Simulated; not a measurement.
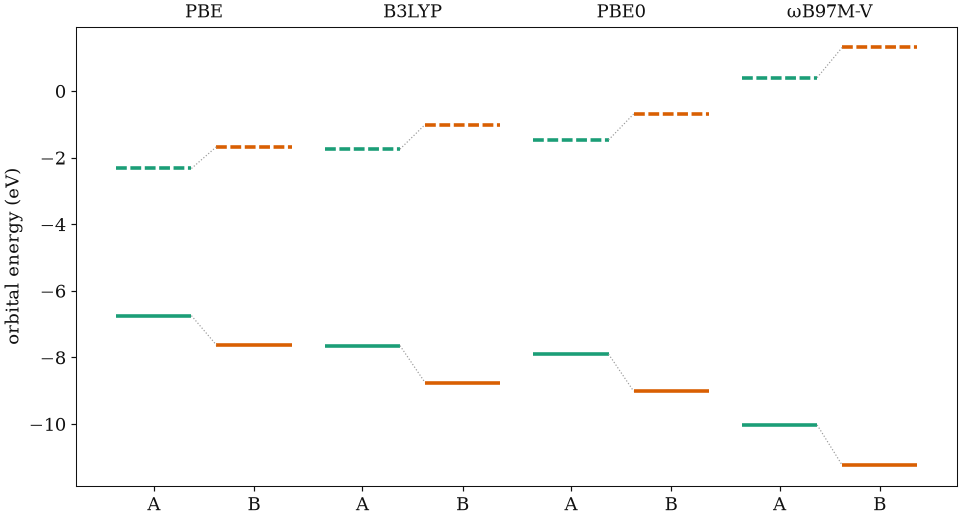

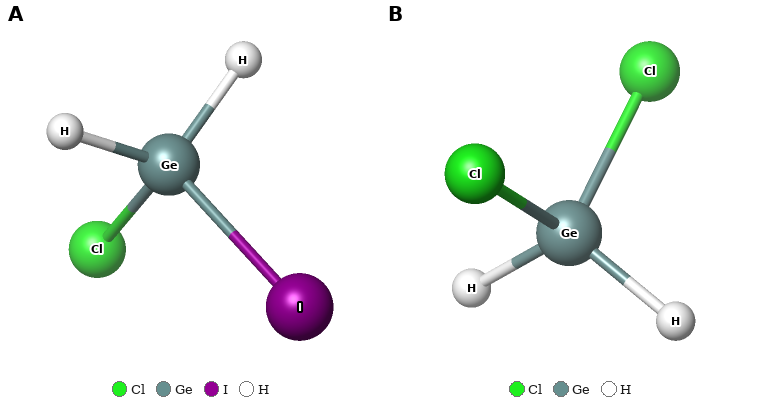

One change: A, GeH₂ICl (SMILES [Cl][GeH2][I]), becomes B, GeH₂Cl₂ (SMILES [Cl][GeH2][Cl]). I on Ge is replaced by Cl. HOMO (solid) and LUMO (dashed) computed in def2-TZVPP at PBE0-D4/def2-TZVP geometries, both minima by their frequencies, gas phase. Empty levels above zero depend strongly on the basis.

### What does the change do to HOMO and LUMO?

PBE: the HOMO falls by 0.88 eV, the LUMO rises by 0.65 eV, and the separation goes from 4.42 to 5.96 eV. B3LYP: the HOMO falls by 1.11 eV, the LUMO rises by 0.74 eV, and the separation goes from 5.90 to 7.75 eV. PBE0: the HOMO falls by 1.11 eV, the LUMO rises by 0.78 eV, and the separation goes from 6.43 to 8.32 eV. ωB97M-V: the HOMO falls by 1.21 eV, the LUMO rises by 0.91 eV, and the separation goes from 10.43 to 12.55 eV.

### Do the functionals agree on the effect?

They agree on the direction for both levels; the HOMO shift lies between −1.21 and −0.88 eV and the LUMO shift between 0.65 and 0.91 eV, while the separations themselves differ by up to 6.6 eV between functionals.

Note: core potentials past krypton; spin-orbit coupling is left out, and with I it can shift these values.
